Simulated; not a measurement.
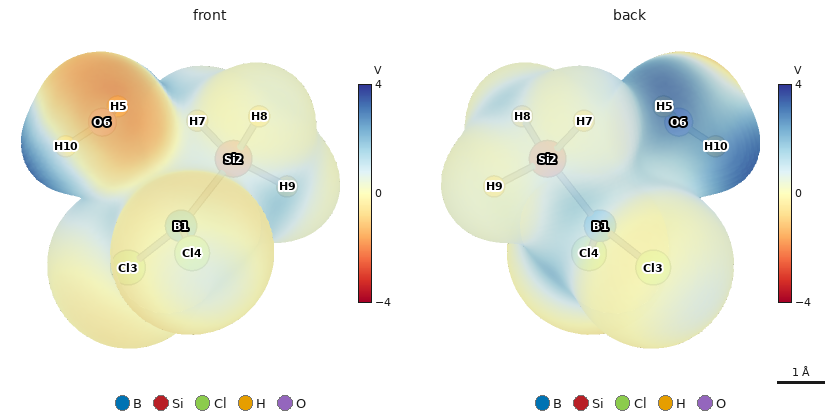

The picture shows: BCl$_{2}$H$_{3}$Si···H$_{2}$O. The molecular electrostatic potential painted on the density surface at 0.004 e/bohr³, seen from the front and from behind; the colour scale runs from red (negative) to blue (positive).

Not at a stationary point (largest force 0.8 eV/Å).

These are results of an electronic-structure code, RKS B3LYP/6-31G*, not measurements.

```yaml
atoms:
  - { symbol: B, position_ang: [0.3920, -1.1601, 0.1735] }
  - { symbol: Si, position_ang: [1.1450, 0.6379, -0.1401] }
  - { symbol: Cl, position_ang: [-0.2716, -2.0976, -1.1886] }
  - { symbol: Cl, position_ang: [0.5497, -1.9734, 1.7290] }
  - { symbol: H, position_ang: [-1.5540, 1.0078, -0.2620] }
  - { symbol: O, position_ang: [-1.8860, 0.4382, 0.4523] }
  - { symbol: H, position_ang: [0.3144, 1.3954, -1.1254] }
  - { symbol: H, position_ang: [1.2483, 1.4358, 1.1104] }
  - { symbol: H, position_ang: [2.5081, 0.5254, -0.7416] }
  - { symbol: H, position_ang: [-2.4459, -0.2095, -0.0078] }
```

### Describe the electrostatic potential map.

The most negative region (about −1.6 V, or −37 kcal/mol for a unit charge) lies over O6, the most positive (about +3.2 V, or +74 kcal/mol for a unit charge) over H10. Cl3 shows a σ-hole: about +0.7 V, or +16 kcal/mol for a unit charge at the tip opposite its bond, against about +0.1 V on its flanks. Cl4 shows a σ-hole: about +0.6 V, or +14 kcal/mol for a unit charge at the tip opposite its bond, against about −0.2 V on its flanks. O6 is a likely acceptor of a hydrogen bond.

The B3LYP/6-31G* relaxation behind this (10 atoms in its input) took 18 s (wall time) on 2 threads of AMD EPYC 9R45 (Zen 5), with a peak memory of 0.26 GiB. Command: `dft run input.yaml --threads 2 --pin off --max-ram 3072MiB --backend cpu --events-out ev --progress --plain --runs-dir out`. The host was shared, and the program was a development build.
